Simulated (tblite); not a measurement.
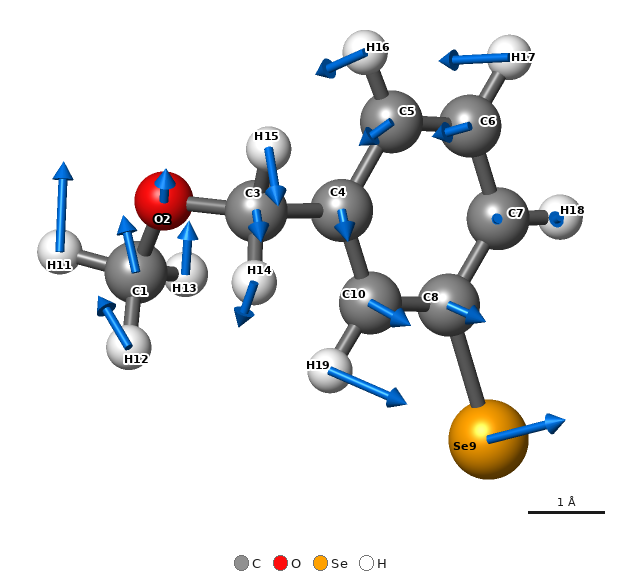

This is a relaxation of C$_{8}$H$_{9}$OSe (charge −1). The starting structure is drawn; blue arrows show the displacements, 3 times their true length. The two geometries are superimposed by the best rigid fit.

Style: ball-and-stick. Shown at a tilt.

The calculation used GFN2-xTB geometry optimisation, gas phase (tblite). 

What did the optimiser do to the structure, and how much energy did it gain?

The largest moves after the best rigid fit, 0.40 Å, are those of H11 and H19. By element the largest moves are H 0.40 Å, Se 0.40 Å, C 0.26 Å, O 0.17 Å. Among the contacts that change: C8–Se9 2.011 → 1.878 Å, O2–C3 1.365 → 1.423 Å, C1–O2 1.367 → 1.404 Å, C8–C10 1.369 → 1.392 Å. Bond angles that change, for instance: O2–C3–H15 109.7° → 104.5°, C8–C7–H18 124.1° → 119.0°, C6–C7–H18 115.7° → 120.7°. Over 102 geometry steps the energy falls by 8.56 kcal/mol.

Time and hardware: the GFN2-xTB geometry optimisation behind this (19 atoms in its input) took 0.64 s of wall time on one thread of Arm Neoverse V2, with a peak memory of 0.18 GiB. The host was shared, so the time is rough.
